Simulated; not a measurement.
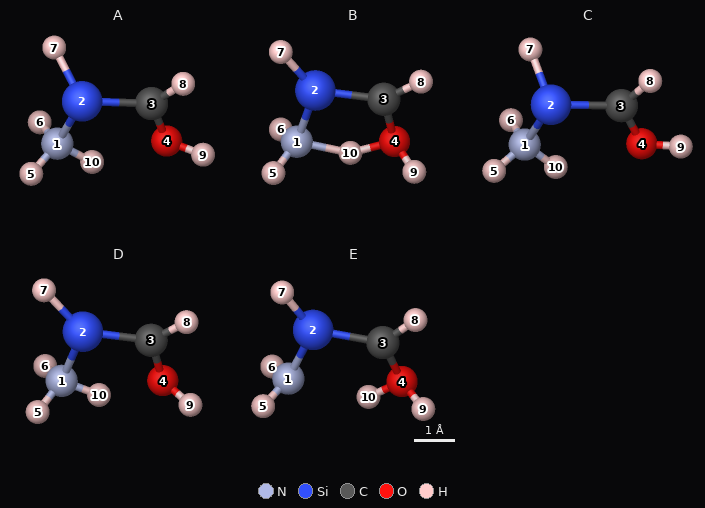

5 geometries from one relaxation of CH$_{6}$NOSi (charge +1), in shuffled order. Style: ball-and-stick. Shown from a free direction.

The run was meant to prepare an end point of a later path (torsion) calculation, from a guessed geometry; whether the relaxed structure still is that end point isn't judged here.

Method: RKS PBE-D4/def2-SVP. Settings: no spin polarisation; force threshold 0.015 eV/Å; at most 40 steps.

Order the frames from highest to lowest energy.

E, B, D, A, C. They are steps 0, 4, 7, 10, 18, at +137.7 kJ/mol, +102.0 kJ/mol, +53.2 kJ/mol, +8.88 kJ/mol relative to the last. H10 moves most after the best rigid fit: 1.22 Å. Largest moves by element: H 1.22 Å, Si 0.58 Å, O 0.29 Å, N 0.13 Å, C 0.11 Å. Among the contacts that change: O4–H10 0.990 → 2.351 Å, N1–H10 2.086 → 1.039 Å, N1–Si2 1.731 → 1.963 Å, C3–O4 1.483 → 1.325 Å. New bonds form: N1–H10 (2.09 → 1.04 Å). Bonds break: O4–H10 (0.99 → 2.35 Å). Among the angles between lasting bonds that change: N1–Si2–H7 126.3° → 102.2°, C3–Si2–H7 130.7° → 107.4°, Si2–C3–H8 130.7° → 119.6°. Over 18 geometry steps the energy falls by 137.7 kJ/mol. Largest force component: 1.9 eV/Å at the start, 0.011 eV/Å at the end. The run took 61 s on 1 thread of Arm Neoverse V1, on a shared host, peak memory 0.14 GiB.
